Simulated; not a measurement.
# Where in k electrons pass: Au(111) / three layers of Ti(0001) / Au(111)

Electrons pass Au(111) / three layers of Ti(0001) / Au(111) along the stacking direction (LDA). Each point is one wave vector in the plane, which is kept on the way through; one spin is counted, at −0.02 eV from the Fermi level. The mesh has 20 × 20 points. All parts share one lattice in the plane, so those that would have another are stretched or squeezed there. The atoms stand where they were built, without relaxation. Spin–orbit coupling is left out.

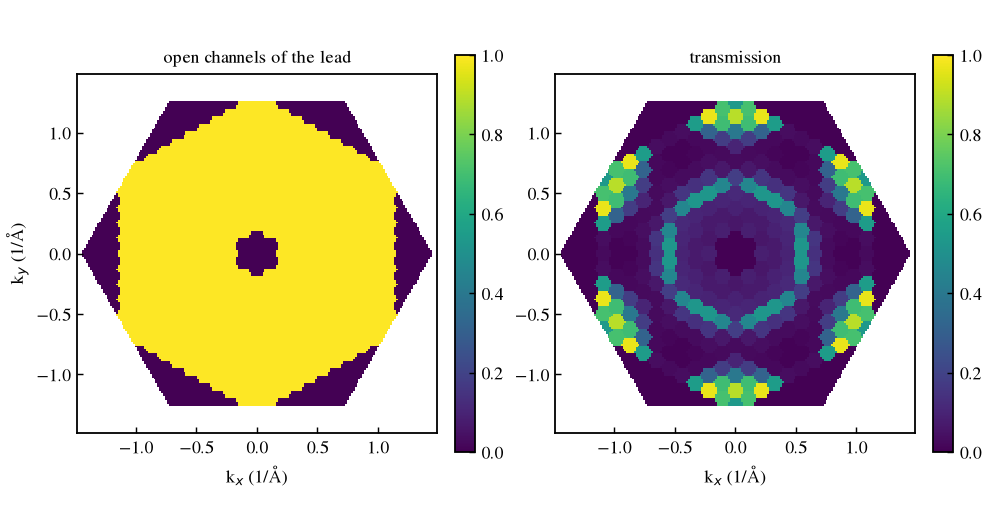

Averaged over the zone the lead offers 0.80 channels a cell and 0.19 passes, 23 %. Over 20 % of the zone the lead has no channel at this energy, so nothing can pass there.

Values given without a source come from calculations.

Run time: 35 s on 4 threads of Arm Neoverse V1, shared host (SCF and transmission, LDA, Ti3Au8, 11 atoms, k-mesh 13×13×1, cutoff 420 eV).
